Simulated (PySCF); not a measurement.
C5H5BrCuN

Input

```
{"job": {"kind": "uv", "xc": "CAM-B3LYP", "basis": "def2-SVPD", "ip": false, "nstates": 15}, "charge": 0, "multiplicity": 1}
Cu    -0.191087     0.190186    -2.781697
N     -0.057045     0.056911    -0.876205
C      0.771211    -0.833288    -0.308122
C      0.895418    -0.961485     1.069407
C      0.133047    -0.136693     1.892642
C     -0.726266     0.787138     1.303009
C     -0.791735     0.851932    -0.082977
H      1.351152    -1.461507    -0.988373
H      1.583009    -1.700821     1.483551
H      0.207800    -0.213019     2.979775
H     -1.343905     1.455349     1.905277
H     -1.452839     1.562434    -0.584701
Br    -0.348110     0.350762    -4.989385
```

Launched as:

```sh
OMP_NUM_THREADS=1 python probes_run.py task.json out
```

Geometry: PBE0-D3(BJ)/def2-SVP.

All numbers below come from PySCF 2.14.0, CAM-B3LYP/def2-SVPD, SCF density, gas phase.

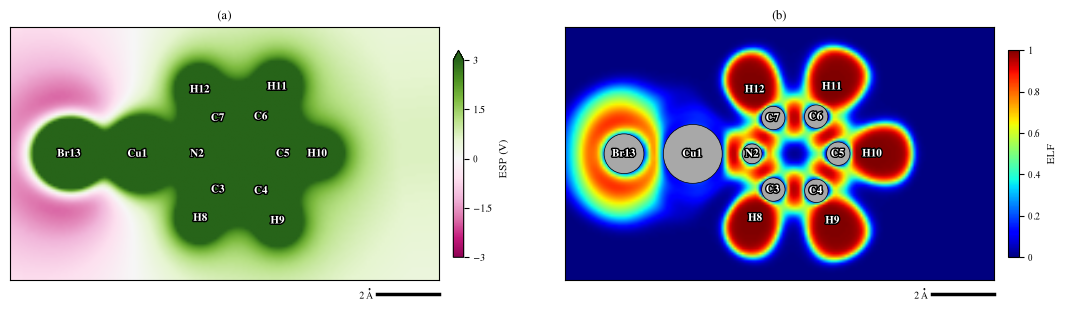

Figure 1. (a) molecular electrostatic potential; (b) ELF on the molecular plane. Grey discs cover the atomic cores in the ELF map.

### What does the map show?

The section cuts through Cu, N, C, H and Br sites. C–N (1.34 Å): the ELF peaks at about 0.95 between the atoms, as expected for localised, covalent bonding. C–C (1.39 Å): the ELF peaks at about 0.95 between the atoms: localised, covalent bonding. Cu–N (1.91 Å): the ELF peaks at about 0.95 in the valence shell of N, 0.7 Å from its nucleus, and is about 0.20 at the midpoint. Cu–Br (2.22 Å): the ELF peaks at about 0.75 in the valence shell of Br, 1.0 Å from its nucleus, and is about 0.50 at the midpoint. C–H (1.09 Å): the ELF climbs to about 1 towards the hydrogen, as it does in any bond to H (a covalent bond by its length). In this plane, outside the dense part of the molecule, the potential is most negative (−1.9 V) near Br13.

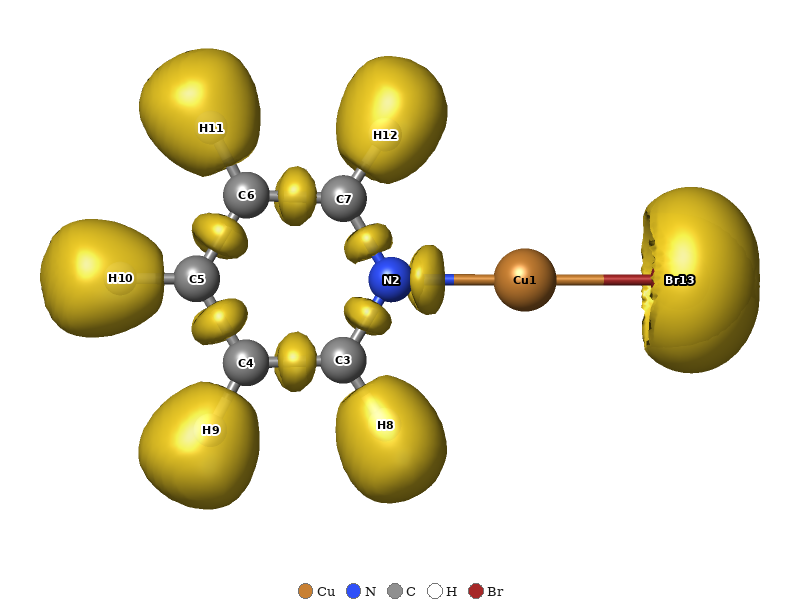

Figure 2. Isosurface of the electron localisation function at 0.8 (yellow), seen across its widest extent. Core shells and regions of very low density are left out.

### Where are the electrons localised?

At this value the surface marks out four regions between bonded C–C atoms (shared pairs), two regions between bonded C–N atoms (shared pairs), five regions around hydrogen nuclei, one lobe of the valence shell of N pointing towards Cu and one ring or bowl of non-bonding electrons around Br.

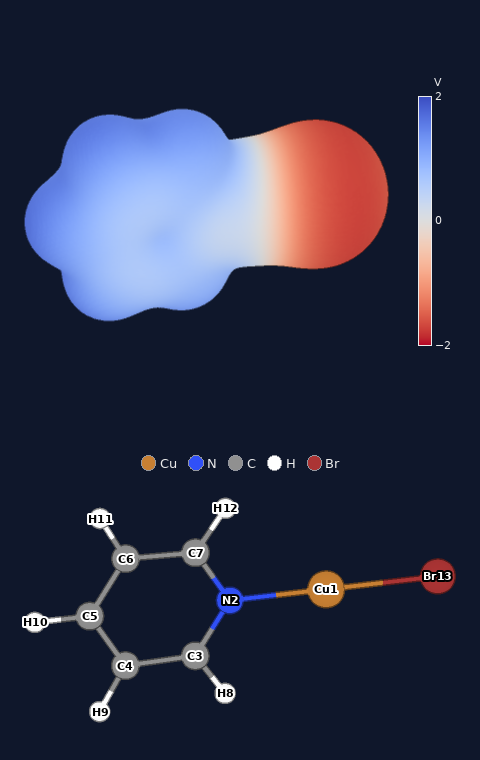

Figure 3. The electrostatic potential painted on the density surface at 0.001 e/bohr³, seen at a tilt; the colour scale runs from red (negative) to blue (positive). The bare structure is drawn below in the same view.

### Where is the surface potential most negative and most positive?

The most negative region (about −1.7 V) lies over Br13, the most positive (about +1.6 V) over H10.

The TDDFT CAM-B3LYP/def2-SVPD run behind this (13 atoms in its input) took 4 min of wall time on one thread of Intel Xeon at 2.5 GHz, with a peak memory of 1.4 GiB. The host was shared, so the time is rough.
